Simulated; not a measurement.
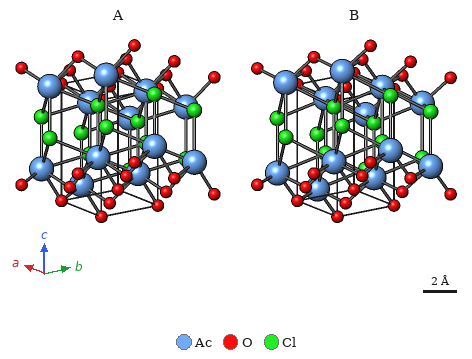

Two geometries of a crystal of AcClO (built on the PbFCl type) (coarse preliminary run), drawn at one scale. One is the start of a relaxation, the other its converged end. The picture is a ball-and-stick view of the cell of the calculation, repeated 2 × 2 × 1 with one cell outlined, seen from a free direction.

Theory: DFT PBE, scalar-relativistic, plane waves, PAW. Settings: plane-wave cutoff 600 eV; k-point mesh 4 × 4 × 4; occupations gaussian; smearing width 0.05 eV; no spin polarisation; cell relaxed at fixed volume; force threshold 0.04 eV/Å; at most 40 steps.

Which of the two is the end point?

Answer. Structure B is the relaxed one. The largest moves relative to the cell, 0.27 Å, are those of Ac atoms. By element the largest moves are Ac 0.27 Å, Cl 0.07 Å. O stays in place. The drawn cell changes at constant volume: a = b 4.279 → 4.289 Å (+0.2 %), c 7.544 → 7.510 Å (−0.5 %). Among the contacts that change: Ac–Cl 4.195 → 3.983 Å, Ac–Cl 3.349 → 3.527 Å, Ac–O 2.643 → 2.497 Å, Ac–Cl 3.216 → 3.351 Å. Among the angles between lasting bonds that change: Ac–Cl–Ac 140.4° → 129.7°, Ac–O–Ac 108.1° → 118.4°, Ac–Cl–Ac 109.8° → 115.2°. The space group stays P4/nmm (No. 129). After 3 accepted moves (4 points after the start) the energy has fallen by 202 meV per atom. The largest force component goes from 4.1 to 0.031 eV/Å. The pressure goes from −7.27 to −2.25 GPa. The SCF was repeated once at an unchanged geometry on a basis and grid sized afresh for the cell, which shifted the energy by less than 0.05 meV per atom at most. Cost: 7.8 s on 4 threads of AMD EPYC 9R45 96-Core Processor (Zen 5), on a shared host, peak memory 0.93 GiB.
